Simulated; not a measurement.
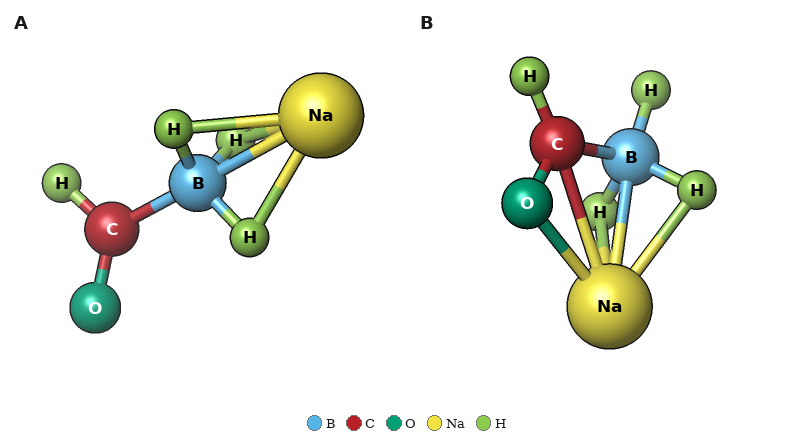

2 stationary structures of one formula. Geometries: PBE0-D4/def2-TZVP. Electronic energies: B3LYP-D4/def2-TZVPP, without zero-point energy. No frequency run is at hand to confirm each as a minimum. Each is one conformer, not always the lowest.

Question: Rank them by energy, lowest first.

Answer: B is lowest (Cs); A lies 14.7 kcal/mol above it (Cs).

Give E(B) − E(A) in kcal/mol at these levels too: PBE0-D4/def2-TZVP; ωB97M-V/def2-TZVPP; r2SCAN-D4/def2-TZVPP; RHF-CCSD(T) (frozen core)/def2-TZVPP; PBE0-D4/def2-TZVPP; B3LYP-D4/def2-TZVPP; PBE-D4/def2-TZVPP.

```tsv
level	E(B) − E(A) (kcal/mol)
PBE0-D4/def2-TZVP	−14.3
ωB97M-V/def2-TZVPP	−15.3
r2SCAN-D4/def2-TZVPP	−14.6
RHF-CCSD(T) (frozen core)/def2-TZVPP	−14.4
PBE0-D4/def2-TZVPP	−14.4
B3LYP-D4/def2-TZVPP	−14.7
PBE-D4/def2-TZVPP	−13.6
```

Run times: 14 timed runs behind this (inputs of 8 atoms) took 2 to 67 s of wall time each (median 4.5 s), on 2 threads of Arm Neoverse V2. The hosts were shared, and the program was a development build.
